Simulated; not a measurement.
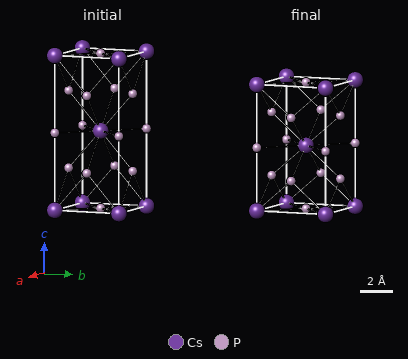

The structure of a crystal of CsP3 (built on the TiAl3 (D0_22)_139 type) before (left) and after (right) a relaxation, at one scale.

A ball-and-stick model of the conventional cell (2 times the calculation's cell), seen slightly off an axis. Lengths and directions refer to the drawn axes.

Case: TiAl3 (D0_22) type (I4/mmm, No. 139).

All numbers below come from DFT PBE, scalar-relativistic, plane waves, PAW.

The input:
```yaml
crystal:
  lattice:
    - [-2.2185250378, 2.2185250378, 4.9556663181]
    - [2.2185250378, -2.2185250378, 4.9556663181]
    - [2.2185250378, 2.2185250378, -4.9556663181]
  atoms:
    - { symbol: Cs, position: [0.0, 0.0, 0.0] }
    - { symbol: P, position: [0.5, 0.5, 0.0] }
    - { symbol: P, position: [0.25, 0.75, 0.5] }
    - { symbol: P, position: [0.75, 0.25, 0.5] }
basis:
  ecutwfc: 420
kpoints:
  mp_grid: { grid: [14, 14, 14] }
hamiltonian:
  xc: pbe
scf:
  occupations: { method: gaussian, width: 0.1 }
output:
  forces: true
  stress: true
  eigenvalues: true
relax:
  adjacent_minimum: "off"
  f_tol: 0.01
  max_steps: 80
  cell: { stress_tol: 0.05 }
```

Launched with:
```bash
dft run input.yaml --threads 1 --pin off --max-ram 2560MiB --backend cpu --events-out ev --progress --plain --runs-dir out
```

Q: Summarise the run.

A: No atom moves by more than 0.005 Å relative to the cell. The volume changes by −6.0 %, with a = b 4.437 → 4.761 Å (+7.3 %), c 9.911 → 8.090 Å (−18.4 %). Some distances before and after: Cs1–P2 3.137 → 3.366 Å, Cs1–P3 3.326 → 3.124 Å. Bond angles that change, for instance: Cs1–P4–Cs1 83.7° → 99.3°, Cs1–P4–Cs1 123.7° → 114.8°. The space group stays I4/mmm (No. 139). After 6 accepted moves (8 points after the start) the energy has fallen by 92.2 meV per atom. All forces vanish by symmetry, so only the cell relaxes. Pressure: −1.31 GPa at the start and 0.00 GPa at the end. At 2 points the geometry stayed and the basis and grid were re-selected for the new cell (energy shift of 0.6 meV per atom at most each time).

Cost: the PBE cell relaxation behind this (4 atoms in its input) took 1.9 min of wall time on one thread of Intel Xeon 6975P-C (Granite Rapids), with a peak memory of 0.7 GiB. The host was shared with other jobs. The program was a development build.
